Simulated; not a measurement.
## Geometry relaxation, with input and output: Ga$_{2}$W (part 1 of 3)

- system: Ga$_{2}$W (3 atoms in the cell)
- method: DFT with r2SCAN, PAW plane waves, spin–orbit coupling

The structure is a generated one, with these elements put on the sites of a known structure type; it need not be a known phase. Figures and captions count atoms from 1; the log counts them from 0 in places.

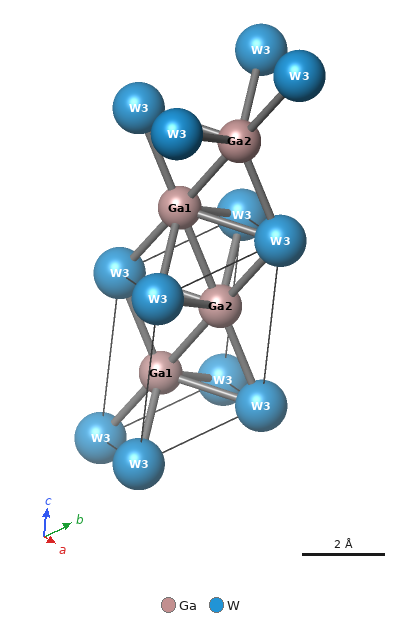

**Figure 1.** The starting structure (ball-and-stick view of the cell of the calculation, repeated 1 × 1 × 2, seen slightly off an axis; atoms are numbered from 1 in the order of the input). Near neighbours in the crystal (not all of them lie inside the picture): Ga has 5 Ga at 2.72 to 2.77 Å and 5 W at 2.75 to 2.76 Å; W has 10 Ga at 2.75 to 2.76 Å.

**The input**
```yaml
crystal:
  lattice:
    - [0.0, 3.381132, 0.0]
    - [3.381132, 0.0, 0.0]
    - [1.690566, 1.690566, -4.118789]
  atoms:
    - { symbol: Ga, position: [0.3347, 0.3347, 0.3306] }
    - { symbol: Ga, position: [0.6653, 0.6653, 0.6694] }
    - { symbol: W, position: [0.0, 0.0, 0.0], spin: 1, spin_axis: [0.35498, 0.35498, -0.86486] }
  symmetry: { tolerance: 0.0003 }
kpoints:
  mp_grid: { grid: [6, 6, 6], shift: [0, 0, 0] }
magnetization:
  noncollinear: true
  spin_orbit: true
scf:
  occupations: { method: fermi_dirac, width: 0.0405 }
  lower_state_search: "off"
hamiltonian:
  pseudopotentials: { kind: paw_fr }
  xc: r2scan
basis:
  ecutwfc: 500
  fft_grid_basis: typed
relax:
  max_steps: 60
  cell: { p_target: 0.0 }
  f_tol: 0.03
output:
  forces: true
  stress: true
  eigenvalues: true
  bader: true
  populations: true
  elf: true
  write_potential: true
  volumetric_format: npy
  dos:
    e_range: [-12, 8]
    de: 0.05
    projected: { site_lists: { Ga: [Ga], W: [W] } }
    method: { smearing: { sigma: 0.1, scheme: gaussian } }
  write_density: true
checkpoint:
  read: saved_state
```

Run on 2 threads of Arm Neoverse V1, 24 GiB of memory available, shared host.

Run as:
```bash
dft run input.yaml --threads 2 --pin off --max-ram 2560MiB --backend cpu --events-out ev --progress --plain --runs-dir out
```

**The program's output**
```
Engine: dft, aarch64-unknown-linux-gnu
Pseudopotentials: kind: paw_fr
Pseudopotential: Ga, paw_fr, valence charge 13, recommended cutoff 500 eV (meta_gga), Ga.paw#standard-fr
Pseudopotential: W, paw_fr, valence charge 14, recommended cutoff 500 eV (meta_gga), W.paw#standard-fr
Functional definition: r2SCAN
  parameter k0 = 0.174
  parameter k1 = 0.065
  parameter a1 = 4.9479
  exchange = r2scan_x(k0 = k0, k1 = k1, a1 = a1)
  correlation = r2scan_c
Crystal: 3 atoms, lattice volume = 47.086 Å³
Basis set: ecut = 500 eV, 1203 PW (Γ), exchange–correlation on 100×100×144 points (64 copies of the dense FFT grid, shifted against one another)
Bands: 48, of which v1, the nominal top of the filled ones, is band 40 counted from 1 (39 counted from 0)
Symmetry: 2 space group operations + 2 with time reversal
Magnetic group: BNS 12.62 (UNI 69), of the structure as read, at distance tolerance 1.1e-3 Å
k-points: 68 of 216 (time reversal used)
Projection manifold: j_resolved (fully-relativistic pseudo-atomic orbitals)
Non-local potential: Ga, projectors of the file, l = 0: 2, l = 1: 4, l = 2: 6, l = 3: 2
Non-local potential: W, projectors of the file, l = 0: 3, l = 1: 4, l = 2: 4, l = 3: 2
PAW form: soft (Blöchl's): semilocal exchange-correlation on the pseudo side does not see the compensation charge
PAW frozen core: Ga, regenerated for the run's functional (the file was generated under x = pbe(κ = 0.804, μ = 0.2195149727645171), c = pbe(β = 0.06672455060314922))
PAW frozen core: W, regenerated for the run's functional (the file was generated under x = pbe(κ = 0.804, μ = 0.2195149727645171), c = pbe(β = 0.06672455060314922))
PAW one-centre angular grid: Ga, 590 points (default); XC on 224 Gauss nodes
PAW one-centre angular grid: W, 590 points (default); XC on 160 Gauss nodes
Initial density: read from a saved state, or passed on in memory by an earlier SCF of this step, an earlier step, the calling program or the single point that the run made first
Starting moments: Σ|m| = 1 μB on 1 of 3 sites; this step starts from the density that it was given
Initial wavefunctions: pseudopotential atomic-orbital guess
Functional: x = r2scan, c = r2scan; τ floored in thin density (d = 2e-4 eV/Å³)
iter 1 solved again at ethr=3.31e-6 eV; its pass at ethr=3.10e-3 eV (dr2=1.32e-3 eV) is discarded
SCF iter   1: F=-17947.725883 eV  HF=-17947.710292 eV  |F-HF|=1.56e-2  |Δ(HF+E_count)|=         —  Δρ=3.95e-3  dr2=1.34e-3  dr2_τ=1.11e-3  dr2_m=4.32e-6  ethr=3.31e-6  |M|=4.54e-4 ∫|m|=8.91e-4 μB  |m|>n=0.0e0 m-floor=0.0e0 τ_xc=6.7e-8  β_m=1.00  ⟨swp⟩=2.5  Hψ=22171  notcnv=0
preconditioner: auto → Kerker (q_TF=auto, 2.655 Å⁻¹)  [metal: Δε(μ)=0.064 eV  Ē_g=13.811 eV  σ=0.041 eV  W_gap=0.37  n_scr=14 (ndim 8)  ℏωp=30.6 eV  f_vac=0.000  D(μ)=1.35/eV (n_scr^D=10)]
spin=Noncollinear: Kerker preconditioning applied to the charge; magnetization (m_x, m_y, m_z) channels mix plain (no charge-response kernel on spin).
SCF iter   2: F=-17947.726799 eV  HF=-17947.723076 eV  |F-HF|=3.72e-3  |Δ(HF+E_count)|=   1.28e-2  Δρ=2.81e-3  dr2=6.16e-4  dr2_τ=7.01e-5  dr2_m=1.69e-6  ethr=3.31e-6  |M|=1.71e-4 ∫|m|=3.90e-4 μB  |m|>n=0.0e0 m-floor=0.0e0 τ_xc=1.0e-8  β_m=1.00  ⟨swp⟩=2.0  Hψ=6528  notcnv=0  κ⁻¹=1.0e0(r=1)
SCF iter   3: F=-17947.727093 eV  HF=-17947.726779 eV  |F-HF|=3.14e-4  |Δ(HF+E_count)|=   3.70e-3  Δρ=8.18e-4  dr2=6.81e-5  dr2_τ=7.71e-6  dr2_m=6.95e-7  ethr=1.54e-6  |M|=1.04e-4 ∫|m|=2.24e-4 μB  |m|>n=0.0e0 m-floor=0.0e0 τ_xc=3.2e-9  β_m=1.00  ⟨swp⟩=2.0  Hψ=6504  notcnv=0  κ⁻¹=5.1e-2(r=2)
SCF iter   4: F=-17947.727129 eV  HF=-17947.727126 eV  |F-HF|=2.99e-6  |Δ(HF+E_count)|=   3.48e-4  Δρ=2.09e-4  dr2=1.82e-5  dr2_τ=3.80e-7  dr2_m=3.28e-7  ethr=1.70e-7  |M|=7.08e-5 ∫|m|=1.41e-4 μB  |m|>n=0.0e0 m-floor=0.0e0 τ_xc=1.1e-9  β_m=1.00  ⟨swp⟩=2.0  Hψ=5852  notcnv=0  κ⁻¹=5.3e-3(r=3)
SCF iter   5: F=-17947.727137 eV  HF=-17947.727133 eV  |F-HF|=3.97e-6  |Δ(HF+E_count)|=   6.95e-6  Δρ=1.33e-4  dr2=4.49e-6  dr2_τ=1.11e-7  dr2_m=1.59e-7  ethr=4.56e-8  |M|=4.89e-5 ∫|m|=9.12e-5 μB  |m|>n=0.0e0 m-floor=0.0e0 τ_xc=4.3e-10  β_m=1.00  ⟨swp⟩=2.0  Hψ=5438  notcnv=0  κ⁻¹=1.2e-3(r=4)
SCF iter   6: F=-17947.727139 eV  HF=-17947.727135 eV  |F-HF|=3.63e-6  |Δ(HF+E_count)|=   1.77e-6  Δρ=8.79e-5  dr2=9.58e-7  dr2_τ=7.65e-8  dr2_m=7.76e-8  ethr=1.12e-8  |M|=3.35e-5 ∫|m|=5.98e-5 μB  |m|>n=0.0e0 m-floor=0.0e0 τ_xc=1.8e-10  β_m=1.00  ⟨swp⟩=2.6  Hψ=5739  notcnv=0  κ⁻¹=8.6e-5(r=5)
iter 7 did not close the SCF: its close was put off for a magnetic moment that had not settled (scf_convergence_deferred on its scf_iter line)
SCF iter   7: F=-17947.727139 eV  HF=-17947.727139 eV  |F-HF|=7.46e-8  |Δ(HF+E_count)|=   3.98e-6  Δρ=1.48e-5  dr2=5.12e-8  dr2_τ=3.00e-9  dr2_m=3.80e-8  ethr=2.50e-10  |M|=2.30e-5 ∫|m|=3.97e-5 μB  |m|>n=0.0e0 m-floor=0.0e0 τ_xc=7.6e-11  β_m=1.00  ⟨swp⟩=6.8  Hψ=23318  notcnv=0  κ⁻¹=1.2e-6(r=6)
iter 8 did not close the SCF: its close was put off for a magnetic moment that had not settled (scf_convergence_deferred on its scf_iter line)
SCF iter   8: F=-17947.727139 eV  HF=-17947.727139 eV  |F-HF|=5.30e-8  |Δ(HF+E_count)|=   3.05e-8  Δρ=1.38e-5  dr2=4.59e-8  dr2_τ=6.62e-10  dr2_m=1.86e-8  ethr=1.28e-10  |M|=1.57e-5 ∫|m|=2.67e-5 μB  |m|>n=0.0e0 m-floor=0.0e0 τ_xc=3.3e-11  β_m=0.85  ⟨swp⟩=6.0  Hψ=18516  notcnv=0
Mixer restart at iter 8: flushing history
spin-set hold released at iteration 8 (site moments contracting): the magnetisation degrees of freedom join the quasi-Newton model from the next iteration; the mixer history was flushed
iter 9 did not close the SCF: its close was put off for a magnetic moment that had not settled (scf_convergence_deferred on its scf_iter line)
SCF iter   9: F=-17947.727139 eV  HF=-17947.727139 eV  |F-HF|=4.19e-8  |Δ(HF+E_count)|=   2.28e-8  Δρ=1.10e-5  dr2=3.32e-8  dr2_τ=3.33e-10  dr2_m=9.12e-9  ethr=1.15e-10  |M|=1.15e-5 ∫|m|=1.93e-5 μB  |m|>n=0.0e0 m-floor=0.0e0 τ_xc=1.7e-11  β_m=0.55  ⟨swp⟩=5.6  Hψ=19282  notcnv=0  κ⁻¹=1.0e0(r=1)
iter 10 did not close the SCF: its close was put off for a magnetic moment that had not settled (scf_convergence_deferred on its scf_iter line)
SCF iter  10: F=-17947.727139 eV  HF=-17947.727139 eV  |F-HF|=1.49e-9  |Δ(HF+E_count)|=   5.28e-8  Δρ=3.18e-6  dr2=3.86e-9  dr2_τ=6.81e-11  dr2_m=7.28e-10  ethr=8.30e-11  |M|=2.16e-6 ∫|m|=5.11e-6 μB  |m|>n=0.0e0 m-floor=0.0e0 τ_xc=1.6e-12  β_m=0.80  ⟨swp⟩=5.9  Hψ=20619  notcnv=0  κ⁻¹=8.8e-3(r=2)
iter 11 did not close the SCF: its close was put off for a magnetic moment that had not settled (scf_convergence_deferred on its scf_iter line)
SCF iter  11: F=-17947.727139 eV  HF=-17947.727139 eV  |F-HF|=2.95e-9  |Δ(HF+E_count)|=   1.30e-9  Δρ=2.80e-6  dr2=2.70e-9  dr2_τ=2.12e-11  dr2_m=3.57e-10  ethr=9.65e-12  |M|=1.81e-6 ∫|m|=3.71e-6 μB  |m|>n=0.0e0 m-floor=0.0e0 τ_xc=8.2e-13  β_m=0.50  ⟨swp⟩=5.5  Hψ=18375  notcnv=0  κ⁻¹=2.1e-3(r=3)
iter 12 did not close the SCF: its close was put off for a magnetic moment that had not settled (scf_convergence_deferred on its scf_iter line)
SCF iter  12: F=-17947.727139 eV  HF=-17947.727139 eV  |F-HF|=5.78e-10  |Δ(HF+E_count)|=   3.43e-9  Δρ=1.04e-6  dr2=5.05e-10  dr2_τ=2.40e-12  dr2_m=5.61e-11  ethr=6.74e-12  |M|=1.09e-6 ∫|m|=1.73e-6 μB  |m|>n=0.0e0 m-floor=0.0e0 τ_xc=1.3e-13  β_m=0.52  ⟨swp⟩=5.0  Hψ=17909  notcnv=0  κ⁻¹=8.7e-4(r=4)
SCF iter  13: F=-17947.727139 eV  HF=-17947.727139 eV  |F-HF|=3.13e-10  |Δ(HF+E_count)|=  5.38e-10  Δρ=6.08e-7  dr2=9.45e-11  dr2_τ=2.77e-12  dr2_m=1.08e-11  ethr=1.26e-12  |M|=6.20e-7 ∫|m|=1.39e-6 μB  |m|>n=0.0e0 m-floor=0.0e0 τ_xc=9.0e-14  ⟨swp⟩=4.6  Hψ=17367  notcnv=0
WARN: the starting moments were not kept: the SCF closed with an absolute magnetisation of 1.3e-6 μB, where they sum to 1 μB in size (1 site). That is at most 0.1 of that sum. Measured as dr2_m measures the in/out step, that magnetisation stands 3.1e-13 eV from none, at or under the dr2_threshold of 1.0e-7 eV: it is no larger than a step whose dr2_m would equal this threshold. The system may hold no moment; this SCF shows only that its start led to no more than that. This SCF took its magnetisation from a saved state (the deck's checkpoint.read, a session's seed or a resume), or from the single point or search that the run made first, and not from the starting moments. Where the run's atoms have moved since that state, how it is taken is a key of its own (checkpoint.density_extrapolation: follow_atoms, where typed, takes the whole of its magnetisation to them with its atoms, but for some exceptions; the density_extrapolation keyword of a session's seed is the same key). To be rid of a resumed run's state, run its deck in a fresh run directory. To be rid of the state of a single point that the run made first, give starting moments in the input or, where a deck that gives them still makes one, type scf.lower_state_search: off. To try another start, run it without that state.
SCF 1 converged in 13 iterations: F = -17947.727139 eV  dr2 = 9.45e-11
  greatest PAW one-centre occupation: 0.999 electrons in one spin orbital (limit 2), on the W atom at site 2 (counted from 0), in its partial waves of l = 0
relax step   1: F+E_penalty+E_count = -17947.72713900 eV  Δ(F+E_penalty+E_count) = +0.000e0 eV  max|allowed force component| = 3.749e-1 eV/Å  Δτ_max = 0.0000 Å  P = -4.398 GPa  Ω = 47.086 Å³  (13 SCF iters, accepted)
Crystal: 3 atoms, lattice volume = 44.122 Å³
Basis set: ecut = 500 eV, 1119 PW (Γ), exchange–correlation on 100×100×144 points (64 copies of the dense FFT grid, shifted against one another)
Projection manifold: j_resolved (fully-relativistic pseudo-atomic orbitals)
Initial density: handed on by an earlier stage of this run
Initial wavefunctions: those handed on with the density
iter 1 solved again at ethr=2.10e-4 eV; its pass at ethr=3.10e-3 eV (dr2=8.40e-2 eV) is discarded
```

The run behind this (3 atoms in its input) took 11 min on 2 threads of Arm Neoverse V1. The machine was shared, so the time is rough. The program was a development build.
